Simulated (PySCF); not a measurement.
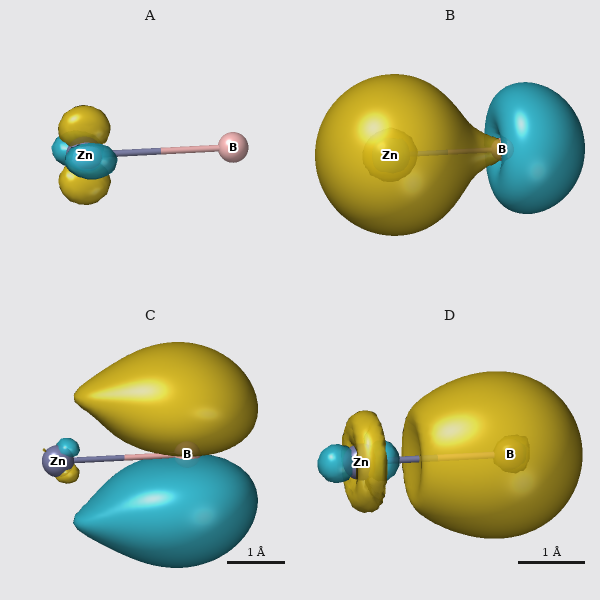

*ZnB (charge +1). Four frontier orbitals, each drawn at the value that holds 80 % of its norm (yellow and cyan are the two phases), in no order; of a degenerate pair one member is drawn.*

Method: PBE0/def2-SVPD, non-relativistic Hamiltonian with scalar-relativistic core potentials where named, at a bond length of 2.347 Å (PySCF 2.14.0).

**Label each orbital by symmetry, say whether it is occupied, and order them by energy.**

Orbital A: δ, occupied, −20.58 eV; almost wholly on Zn.
Orbital D: σ, occupied, −17.92 eV; mainly on B (75 %).
Orbital B: σ, occupied, −12.87 eV; shared between the atoms (Zn 55 %, B 45 %).
Orbital C: π, empty, −9.10 eV; mainly on B (90 %).
